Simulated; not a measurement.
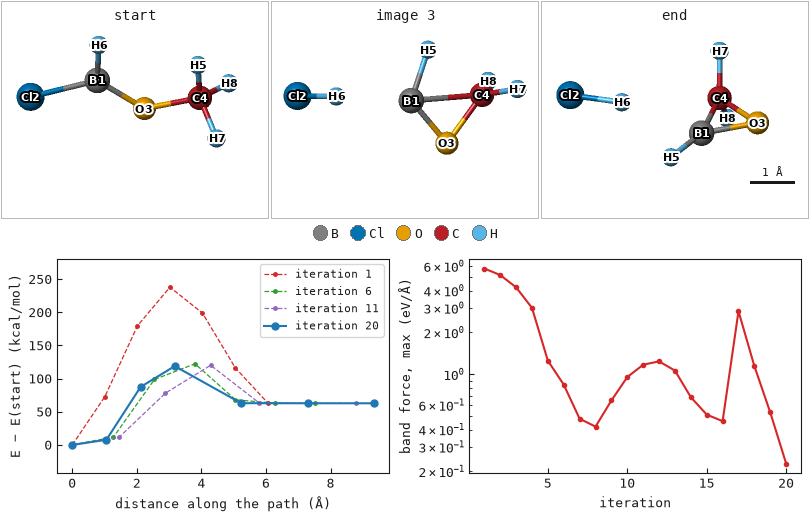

A nudged-elastic-band calculation for CH4BClO. Images are numbered from 0 (start) to 6 (end). The plot follows the band through its iterations. A ball-and-stick model, seen from a free direction.

All numbers below come from RKS PBE0-D4/def2-SVP. Settings: 5 movable images; climbing image.

Q: Did the band converge, and can the barrier be trusted?

A: The result isn't final. The run hit its time limit after 20 iterations, unconverged. The largest component of the band force went from 5.8 to 0.23 eV/Å. The barrier read from it is provisional, though the highest image hardly moved in the last two iterations. The largest force component is 0.45 eV/Å at the start and 0.36 eV/Å at the end; an end with forces this large is no minimum, and the barrier measured from it can be far off. The settings are unsound (end atoms swapped), so the numbers of this run aren't to be trusted. The first iteration put the highest image at 238.0 kcal/mol. Forward barrier 118.9 kcal/mol, backward barrier 56.1 kcal/mol, with image 3 at the top; the reaction energy is +62.8 kcal/mol.

The run took 2.5 min on 2 threads of Arm Neoverse V1 (shared host).
